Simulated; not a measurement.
Geometry relaxation, with input and output: Al$_{18}$HCl (part 2 of 3)

Al$_{18}$HCl (slab, 20 atoms in the cell); DFT PBE-D3(BJ), scalar-relativistic, plane waves, PAW, no spin polarisation; cutoff 420 eV, 3×2×1 k-mesh, Gaussian smearing of 0.15 eV. The input holds or restrains some coordinates. It belongs to a series of runs on one base structure; here: end point B relaxed.

Geometry of the input (Å; fractional positions):
```
5.7276  0.0000  0.0000
4.2957  7.4403  0.0000
0.0000  0.0000  15.6765
Al 0.1667  0.1111  0.0638
Al 0.6667  0.1111  0.0638
Al 0.1667  0.4444  0.0638
Al 0.6667  0.4444  0.0638
Al 0.1667  0.7778  0.0638
Al 0.6667  0.7778  0.0638
Al -0.1667  0.2222  0.2129
Al 0.3333  0.2222  0.2129
Al -0.1667  0.5556  0.2129
Al 0.3333  0.5556  0.2129
Al -0.1667  0.8889  0.2129
Al 0.3333  0.8889  0.2129
Al 0.0000  0.0000  0.3621
Al 0.5000  0.0000  0.3621
Al -0.0000  0.3333  0.3621
Al 0.5000  0.3333  0.3621
Al -0.0000  0.6667  0.3621
Al 0.5000  0.6667  0.3621
Cl 0.2500  0.1667  0.4763
H  -0.1667  0.5556  0.3423
```

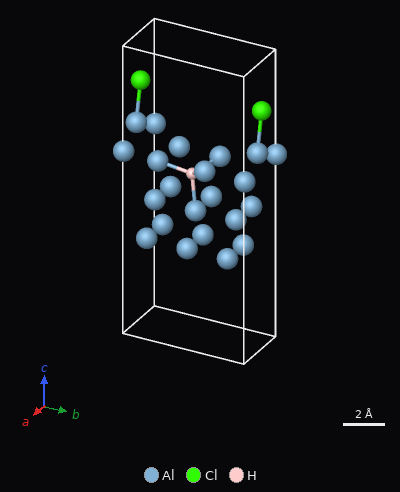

Fig. 1: The geometry at step 27 of the log (ball-and-stick view of the cell of the calculation, with the vacuum cut short, seen slightly off an axis).

What the program printed, continued:
```
relax step  21: F+E_penalty+E_count = -10771.97320755 eV  Δ(F+E_penalty+E_count) = -4.584e-3 eV  max|allowed force component| = 3.766e-2 eV/Å  Δτ_max = 0.0453 Å  (8 SCF iters, accepted)
preconditioner: auto → LDOS  [metal: Δε(μ)=0.107 eV  Ē_g=6.337 eV  σ=0.150 eV  W_gap=0.36  n_scr=70 (ndim 8)  ℏωp=11.1 eV  f_vac=0.361  D(μ)=11.99/eV (n_scr^D=66)  β→1.0]
relax step  22: F+E_penalty+E_count = -10771.97459716 eV  Δ(F+E_penalty+E_count) = -1.390e-3 eV  max|allowed force component| = 2.548e-2 eV/Å  Δτ_max = 0.0968 Å  (8 SCF iters, accepted)
preconditioner: auto → LDOS  [metal: Δε(μ)=0.101 eV  Ē_g=6.326 eV  σ=0.150 eV  W_gap=0.34  n_scr=70 (ndim 8)  ℏωp=11.1 eV  f_vac=0.359  D(μ)=12.55/eV (n_scr^D=72)  β→1.0]
relax step  23: F+E_penalty+E_count = -10771.97535419 eV  Δ(F+E_penalty+E_count) = -7.570e-4 eV  max|allowed force component| = 6.175e-2 eV/Å  Δτ_max = 0.1182 Å  (8 SCF iters, accepted)
preconditioner: auto → LDOS  [metal: Δε(μ)=0.103 eV  Ē_g=6.311 eV  σ=0.150 eV  W_gap=0.35  n_scr=70 (ndim 8)  ℏωp=11.1 eV  f_vac=0.358  D(μ)=12.74/eV (n_scr^D=72)  β→1.0]
relax step  24: F+E_penalty+E_count = -10771.97806597 eV  Δ(F+E_penalty+E_count) = -2.712e-3 eV  max|allowed force component| = 3.302e-2 eV/Å  Δτ_max = 0.0538 Å  (7 SCF iters, dr2 threshold 1.74e-6 eV, accepted)
preconditioner: auto → LDOS  [metal: Δε(μ)=0.029 eV  Ē_g=6.287 eV  σ=0.150 eV  W_gap=0.11  n_scr=70 (ndim 8)  ℏωp=11.1 eV  f_vac=0.353  D(μ)=12.80/eV (n_scr^D=72)  β→1.0]
  greatest PAW one-centre occupation: 0.909 electrons in one spin orbital (limit 2), on the Cl atom at site 18 (counted from 0), in its partial waves of l = 0
relax step  25: F+E_penalty+E_count = -10771.98406851 eV  Δ(F+E_penalty+E_count) = -6.003e-3 eV  max|allowed force component| = 7.101e-2 eV/Å  Δτ_max = 0.1954 Å  (9 SCF iters, accepted)
preconditioner: auto → LDOS  [metal: Δε(μ)=0.041 eV  Ē_g=6.267 eV  σ=0.150 eV  W_gap=0.15  n_scr=70 (ndim 8)  ℏωp=11.1 eV  f_vac=0.348  D(μ)=11.79/eV (n_scr^D=66)  β→1.0]
relax step  26: F+E_penalty+E_count = -10771.98902895 eV  Δ(F+E_penalty+E_count) = -4.960e-3 eV  max|allowed force component| = 1.098e-1 eV/Å  Δτ_max = 0.1952 Å  (8 SCF iters, dr2 threshold 1.44e-6 eV, accepted)
preconditioner: auto → LDOS  [metal: Δε(μ)=0.026 eV  Ē_g=6.261 eV  σ=0.150 eV  W_gap=0.10  n_scr=70 (ndim 8)  ℏωp=11.1 eV  f_vac=0.346  D(μ)=11.09/eV (n_scr^D=58)  β→1.0]
relax step  27: F+E_penalty+E_count = -10771.99104931 eV  Δ(F+E_penalty+E_count) = -2.020e-3 eV  max|allowed force component| = 1.514e-1 eV/Å  Δτ_max = 0.1239 Å  (6 SCF iters, dr2 threshold 1.21e-5 eV, accepted)
preconditioner: auto → LDOS  [metal: Δε(μ)=0.030 eV  Ē_g=6.258 eV  σ=0.150 eV  W_gap=0.11  n_scr=70 (ndim 8)  ℏωp=11.1 eV  f_vac=0.348  D(μ)=11.71/eV (n_scr^D=66)  β→1.0]
relax step  28: F+E_penalty+E_count = -10771.99554937 eV  Δ(F+E_penalty+E_count) = -4.500e-3 eV  max|allowed force component| = 1.909e-2 eV/Å  Δτ_max = 0.0763 Å  (5 SCF iters, dr2 threshold 2.29e-5 eV, accepted)
preconditioner: auto → LDOS  [metal: Δε(μ)=0.030 eV  Ē_g=6.257 eV  σ=0.150 eV  W_gap=0.11  n_scr=70 (ndim 8)  ℏωp=11.1 eV  f_vac=0.348  D(μ)=11.64/eV (n_scr^D=66)  β→1.0]
relax step  29: F+E_penalty+E_count = -10771.99556374 eV  Δ(F+E_penalty+E_count) = -1.437e-5 eV  max|allowed force component| = 2.106e-2 eV/Å  Δτ_max = 0.0000 Å  (5 SCF iters, accepted)
preconditioner: auto → LDOS  [metal: Δε(μ)=0.027 eV  Ē_g=6.255 eV  σ=0.150 eV  W_gap=0.10  n_scr=70 (ndim 8)  ℏωp=11.1 eV  f_vac=0.347  D(μ)=11.32/eV (n_scr^D=66)  β→1.0]
relax step  30: F+E_penalty+E_count = -10771.99582358 eV  Δ(F+E_penalty+E_count) = -2.598e-4 eV  max|allowed force component| = 1.146e-2 eV/Å  Δτ_max = 0.0408 Å  (7 SCF iters, accepted)
```

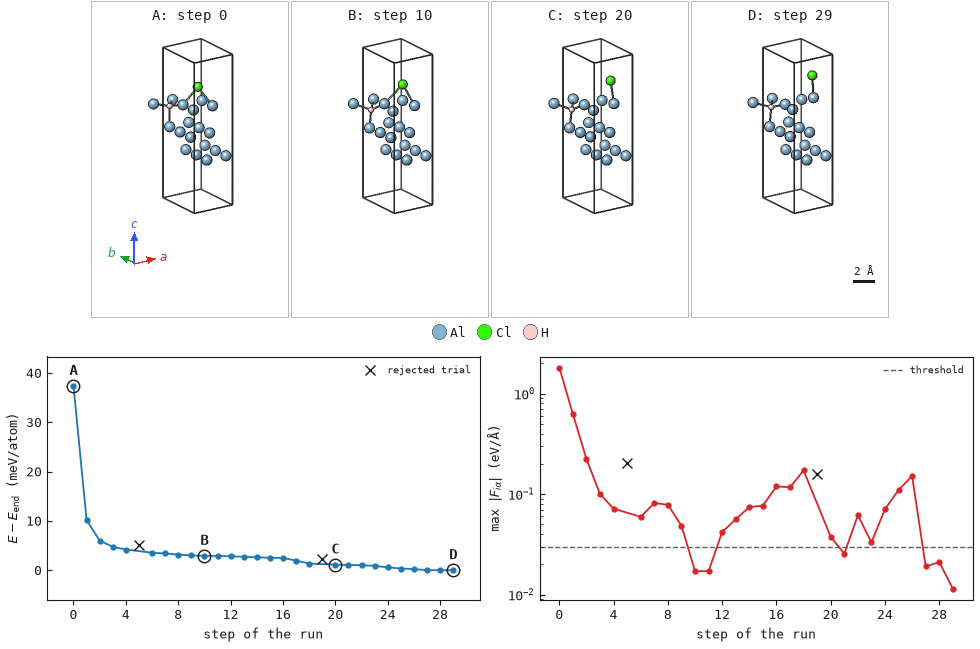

Fig. 2: Frames of the restrained relaxation (ball-and-stick view of the cell of the calculation, with the vacuum cut short (origin shifted), seen slightly off an axis) above the curves, on which the letters mark them (the first geometry is step 0 here and step 1 in the log).

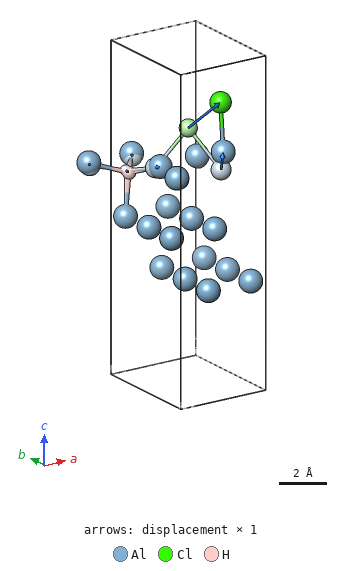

Fig. 3: Start (faint) and end (solid) with the displacements as blue arrows, at true length (ball-and-stick view of the cell of the calculation, with the vacuum cut short (origin shifted), seen slightly off an axis). Cl19 moves most: 1.84 Å. Largest moves by element: Cl 1.84 Å, Al 0.80 Å, H 0.18 Å. The lattice vectors keep their values. Among the contacts that change: Al15–Cl19 2.292 → 3.897 Å, Al18–H20 1.682 → 1.901 Å, Al17–H20 1.682 → 1.845 Å, Al15–H20 1.682 → 1.834 Å. Near contacts open: Al15–Cl19 (2.29 → 3.90 Å). Among the angles that change: Al17–H20–Al18 116.7° → 104.2°, Al9–H20–Al15 100.6° → 110.1°, Al9–H20–Al17 100.6° → 105.3°. The energy falls by 37.4 meV per atom in 29 geometry steps. Largest force component left free by the constraints: 1.8 eV/Å at the start, 0.011 eV/Å at the end. The line search rejected the trial steps at points 5, 19 (counted from 0) and went back. (Atoms are counted from 1 in the order of the input.)

```
NSCF: frozen V_eff on 4 k-points
the band table was solved once a step of the walk had ended and its energy, with any forces and stress, was formed, with the checks that follow a solve (1620 applications of the Hamiltonian). They found nothing against the state; the energy, forces and stress were not computed again (output.eigenvalues in the input reference)
WARN: The output density's exchange-correlation potential varies sharply where the density is thin. Do not read a vacuum level from v_tot or v_xc, or from such a field of the output density. On a cell that repeats whose density bears no net charge and no dipole along the vacuum's axis use v_es (v_loc + v_h of the components); under efield.dipole_correction with no amplitude use v_es + v_field, which holds any external_charges[].barrier, or the levels of the report's work_function block, which leave it out; under a non-zero efield.amplitude the vacuum is tilted and has no level; on a cell that repeats and bears such a dipole with no correction it is tilted too, and efield.dipole_correction with no amplitude gives each side of its ramp a level where efield: is served; in a cell that repeats whose density bears a net charge (total_charge, or a fill off its count) it is curved and has none; of a slab under crystal.periodic whose density bears no net charge use v_es, which has a level on each side, short of where the two are joined; of another it falls or rises all the way out and has none; of a slab beside external_charges read slab_vacuum_level instead, which it has where they leave it neutral. The grid or the basis barely resolves most such structure, and the values can differ between equally converged runs; as a rule a tighter scf.convergence.dr2_threshold does not remove it. Where the density itself ripples (under the LDA too) a higher basis.ecutwfc lessens it. The files hold the spikes' plane waves up to the density's cutoff. Files: v_tot_of_output_density and the like, and their columns of v_z.tsv (output.write_potential); v_xc_of_output_density and the like, and their columns of v_comp_z.tsv (output.write_potential_components). Measured: with its Gaussian average of σ = 0.25 Å subtracted twice, the exchange-correlation potential is over 0.1 eV at 4894 of the grid points where the equally averaged density (valence and model cores) is under 1e-3 e/Å³, and 0.890 eV at the most among them, at an averaged density of 9.9e-4 e/Å³. The input density's (outcome.potential() and, of a run that writes arrays, v_tot and v_xc) is over 0.1 eV, so measured, at 4896 points of its own thin density, 0.891 eV at the most. See output.write_potential in the manual, Limitations
Free energy (F): -10771.995824 eV
Harris-Foulkes:  -10771.995824 eV  (|F-HF|=2.73e-8)
Internal energy: -10771.867981 eV  (E = F + TS)
E sigma→0 (E₀):  -10771.931902 eV
Entropy (-TS):   -0.127842 eV (-6.392 meV/atom)
Fermi energy:    1.193088 eV
--- Per-component energies (eV) ---
  E_band       = -185.669145
  E_kinetic    = 559.438825
  E_local      = -4548.548478  (includes V_loc(G=0)·N_el)
  E_nonlocal   = 218.705470
  E_hartree    = 2141.532080
  E_xc         = -817.228251
[...]
  E_vxc        = -635.823634  (∫ρ·V_xc dr)
  E_paw        = -9070.696540  (= ΣΔE_a)
  E_vpaw       = -62.502008  (= ΣTr[D̂ρ^β])
  E_aug_tail   = -0.001138  (compensation charges beyond the density's cutoff)
  E_ewald      = 749.214316
  E_disp       = -4.284265  (pairwise vdW)
  E_smearing   = -0.127842  (= −TS)
  E_closure    = 0.000000  (closes the sum)
  Σ components = -10771.995824   (vs F -10771.995824, Δ=0.00e0)
--- Forces (eV/Å), atoms counted from 1 ---
  atom   1  Al    -0.01226305    -0.01702495    -0.03409236
  atom   2  Al     0.01189809     0.07434018     0.00483118
  atom   3  Al     0.09559910    -0.09630603    -0.02118987
  atom   4  Al    -0.12316893     0.06125075    -0.01003692
  atom   5  Al     0.14354339    -0.01708124     0.11224788
  atom   6  Al    -0.11997680     0.00507594    -0.02255219
  atom   7  Al     0.00441499    -0.00287555    -0.00189017
  atom   8  Al    -0.00253152     0.00236009     0.00299447
  atom   9  Al     0.00080610     0.00031063     0.00005490
  atom  10  Al    -0.00033378    -0.00054538     0.00097691
  atom  11  Al     0.00497082    -0.00026102    -0.00207522
  atom  12  Al    -0.00784532     0.00309482    -0.00095053
  atom  13  Al     0.01027266    -0.00039563    -0.00806017
  atom  14  Al    -0.01050901    -0.00400648    -0.00613546
  atom  15  Al     0.01145845    -0.00777921    -0.00223119
  atom  16  Al     0.00117439     0.00344224    -0.00306869
  atom  17  Al    -0.00559586    -0.01097362    -0.00485281
  atom  18  Al     0.00384220     0.00820080    -0.00515430
  atom  19  Cl     0.00191909     0.00360107    -0.00598254
  atom  20  H     -0.00769366    -0.00440894     0.00721942
  max |Σ_I F_I| component: 5.23e-5 eV/Å
--- Band table (eV) ---
  k-point 0: bands = ["-13.6963", "-9.1529", "-7.7738", "-6.5578", "-6.2983", "-5.4745", "-5.0232", "-4.7340", "-4.3947", "-4.3093", "-3.5332", "-3.4162", "-3.0487", "-2.8635", "-2.6325", "-2.4745", "-2.0608", "-1.9809", "-1.5670", "-1.5226", "-1.4485", "-1.1286", "-0.8491", "-0.6479", "-0.1245", "-0.0730", "0.5263", "0.8148", "0.9175", "0.9858", "1.1161", "1.1525", "1.4526", "1.5594", "1.8747", "2.5665", "2.6843", "2.8306", "2.9476", "3.1056", "3.1649", "3.6226", "3.6917", "3.9229", "4.0627", "4.3366", "4.5695", "4.8303", "4.9259", "4.9927", "5.1746"]
  k-point 1: bands = ["-13.6962", "-8.7693", "-8.1980", "-7.2432", "-6.6080", "-5.0104", "-4.5191", "-4.3187", "-4.2392", "-3.8038", "-3.2416", "-3.1308", "-3.0264", "-2.9781", "-2.8662", "-2.5617", "-2.1425", "-1.9186", "-1.6065", "-1.4769", "-1.1162", "-1.0738", "-0.9538", "-0.8537", "-0.7055", "-0.6143", "-0.1193", "-0.0638", "0.7532", "0.9152", "0.9606", "1.0608", "1.1072", "1.2084", "2.2623", "2.5133", "2.6648", "2.8019", "3.0301", "3.1692", "3.6441", "3.6828", "3.8494", "3.9449", "3.9616", "4.3291", "4.8282", "4.8468", "5.3231", "5.5457", "5.9639"]
  k-point 2: bands = ["-13.6946", "-8.5865", "-7.4926", "-6.8255", "-6.4770", "-6.2147", "-5.6258", "-5.0617", "-4.7317", "-4.4150", "-4.2994", "-3.4266", "-2.9763", "-2.7967", "-2.3578", "-2.1557", "-1.8542", "-1.5427", "-1.2912", "-1.1785", "-1.1393", "-0.8527", "-0.7890", "-0.3949", "-0.1223", "0.3293", "0.6297", "0.6639", "0.8112", "0.9369", "1.0579", "1.4618", "1.5438", "2.2804", "2.6850", "2.8631", "2.8964", "2.9473", "2.9846", "3.0784", "3.1489", "3.5568", "3.7208", "4.2737", "4.4017", "4.5356", "4.8272", "4.8957", "5.1654", "5.2575", "5.3778"]
  k-point 3: bands = ["-13.6946", "-8.5825", "-7.5687", "-6.9135", "-6.7725", "-5.8449", "-5.3054", "-4.6627", "-4.3900", "-4.3420", "-4.3186", "-3.6180", "-3.2234", "-2.9908", "-2.8163", "-2.7300", "-2.3589", "-1.6722", "-1.6275", "-1.0990", "-0.8656", "-0.6760", "-0.6351", "-0.1411", "-0.1125", "-0.0761", "0.2186", "0.4740", "0.7151", "1.1810", "1.2465", "2.2054", "2.5226", "2.6160", "2.8689", "2.9062", "3.0669", "3.1631", "3.3676", "3.5793", "3.7024", "3.7416", "3.8068", "4.3700", "4.4631", "4.6575", "4.7829", "4.8648", "4.9077", "5.0143", "5.3834"]
--- Relaxed structure (30 steps of the walk, 28 accepted, 0 SCFs on fresh bases) ---
  F+E_penalty+E_count = -10771.99582358 eV   max|allowed force component| = 1.146e-2 eV/Å
  atoms:
    - { symbol: Al, position: [0.16666665999999997, 0.11111111000000001, 0.0637896] }
    - { symbol: Al, position: [0.66666665, 0.11111111000000001, 0.0637896] }
    - { symbol: Al, position: [0.16666663999999998, 0.44444445000000005, 0.0637896] }
    - { symbol: Al, position: [0.6666666299999999, 0.44444445000000005, 0.0637896] }
    - { symbol: Al, position: [0.16666661999999988, 0.7777777900000001, 0.0637896] }
    - { symbol: Al, position: [0.6666666099999999, 0.7777777900000001, 0.0637896] }
    - { symbol: Al, position: [-0.16825059842522982, 0.2227097682083397, 0.2156333965290995] }
    - { symbol: Al, position: [0.33392254429040996, 0.22118317434239587, 0.21346196643189935] }
    - { symbol: Al, position: [-0.16845390500131682, 0.557563332495667, 0.2133945211224883] }
    - { symbol: Al, position: [0.33210884343909913, 0.5581760948554715, 0.21442809211461886] }
    - { symbol: Al, position: [-0.17498466734913554, 0.891278697979824, 0.2172750224742586] }
    - { symbol: Al, position: [0.33396314128175864, 0.890974024115527, 0.21637224950439404] }
    - { symbol: Al, position: [-0.018741850418214395, 0.003209872321321298, 0.36598239250014164] }
    - { symbol: Al, position: [0.5130403963603535, -0.01424365399153869, 0.41267594158702403] }
    - { symbol: Al, position: [0.029548202285543723, 0.30024696611386, 0.36698794040793287] }
    - { symbol: Al, position: [0.494502887691926, 0.33549840281821497, 0.3690604682518883] }
    - { symbol: Al, position: [0.0026258590095400436, 0.677464360683979, 0.3686186444758137] }
    - { symbol: Al, position: [0.49161215695047045, 0.6708987782790867, 0.3704795402862798] }
    - { symbol: Cl, position: [0.4934402912564833, -0.00013404331957230333, 0.5510255735163467] }
    - { symbol: H, position: [-0.1421872038438055, 0.5374684609802017, 0.3353259100367481] }
```

Trajectory as extended XYZ (Å, eV, eV/Å), 11 of the 30 frames kept, from step=1 to step=30:
```
20
Lattice="5.7276 0.0000 0.0000 4.2957 7.4403 0.0000 0.0000 0.0000 15.6765" Properties=species:S:1:pos:R:3:forces:R:3 step=1 energy=-10771.24850
Al    1.4319    0.8267    1.0000   -0.1843  -0.0330   0.2935
Al    4.2957    0.8267    1.0000    0.1039  -0.0064   0.1341
Al    2.8638    3.3068    1.0000   -0.0183   0.1258   0.0936
Al    5.7276    3.3068    1.0000    0.0061   0.1702   0.1040
Al    4.2957    5.7869    1.0000   -0.0462  -0.1222   0.1251
Al    7.1595    5.7869    1.0000    0.0091  -0.2020   0.0629
Al    0.0000    1.6534    3.3383    0.0342  -0.0084  -0.0829
Al    2.8638    1.6534    3.3383   -0.0042  -0.1291   0.1173
Al    1.4319    4.1335    3.3383   -0.0512   0.1808  -0.6296
Al    4.2957    4.1335    3.3383    0.1189   0.0557  -0.2006
Al    2.8638    6.6136    3.3383    0.0225   0.0299  -0.0662
Al    5.7276    6.6136    3.3383    0.1033   0.1058  -0.0088
Al    0.0000    0.0000    5.6765   -0.7411  -0.1935  -0.4210
Al    2.8638    0.0000    5.6765    0.5925  -1.0426  -0.8088
Al    1.4319    2.4801    5.6765   -0.5414  -0.6277  -0.4958
Al    4.2957    2.4801    5.6765    0.6103   0.3050  -0.2179
Al    2.8638    4.9602    5.6765    1.2164   0.7894   0.2518
Al    5.7276    4.9602    5.6765   -1.2054   0.7804   0.3017
Cl    2.1478    1.2401    7.4665   -0.0521  -0.0751   1.8197
H     1.4319    4.1335    5.3665    0.0270  -0.1031  -0.3702
20
Lattice="5.7276 0.0000 0.0000 4.2957 7.4403 0.0000 0.0000 0.0000 15.6765" Properties=species:S:1:pos:R:3:forces:R:3 step=4 energy=-10771.90058
Al    1.4319    0.8267    1.0000   -0.0869   0.0122   0.1764
Al    4.2957    0.8267    1.0000    0.0418   0.0389   0.0404
Al    2.8638    3.3068    1.0000   -0.0264   0.0524   0.0032
Al    5.7276    3.3068    1.0000    0.0454   0.1907  -0.1553
Al    4.2957    5.7869    1.0000    0.0263  -0.0624  -0.0382
Al    7.1595    5.7869    1.0000   -0.0060  -0.1815  -0.1590
Al    0.0147    1.6876    3.2683    0.0160  -0.0401  -0.0004
Al    2.8932    1.6609    3.3901   -0.0296  -0.0480   0.0008
Al    1.4554    4.1713    3.2550   -0.0001   0.0098   0.0533
Al    4.3471    4.1618    3.2848   -0.0156   0.0071   0.0139
Al    2.8749    6.6175    3.2500    0.0127   0.0111   0.0572
Al    5.7614    6.6655    3.3274   -0.0091  -0.0021   0.0060
Al   -0.1295   -0.0116    5.5340    0.0300  -0.0132  -0.0186
Al    2.9215   -0.1648    5.6601   -0.0110  -0.0312   0.0070
Al    1.4197    2.2620    5.7139   -0.0468  -0.0153   0.0096
Al    4.3930    2.5361    5.6440    0.0439   0.0223  -0.0091
Al    2.9783    4.9692    5.6711    0.0225   0.0176  -0.0132
Al    5.7100    5.0167    5.6301   -0.0316  -0.0373   0.0789
Cl    2.1732    1.0149    7.6733    0.0355  -0.0035   0.0477
H     1.5207    3.9656    5.1899   -0.0109   0.0725  -0.0998
```

Cost: the PBE-D3(BJ) relaxation behind this (20 atoms in its input) took 4.7 min of wall time on one thread of Arm Neoverse V2, with a peak memory of 0.66 GiB. The command was `dft run input.yaml --threads 1 --pin off --max-ram 3072MiB --backend cpu --events-out ev --progress --plain --runs-dir out`. The host was shared with other jobs. The program was a development build.
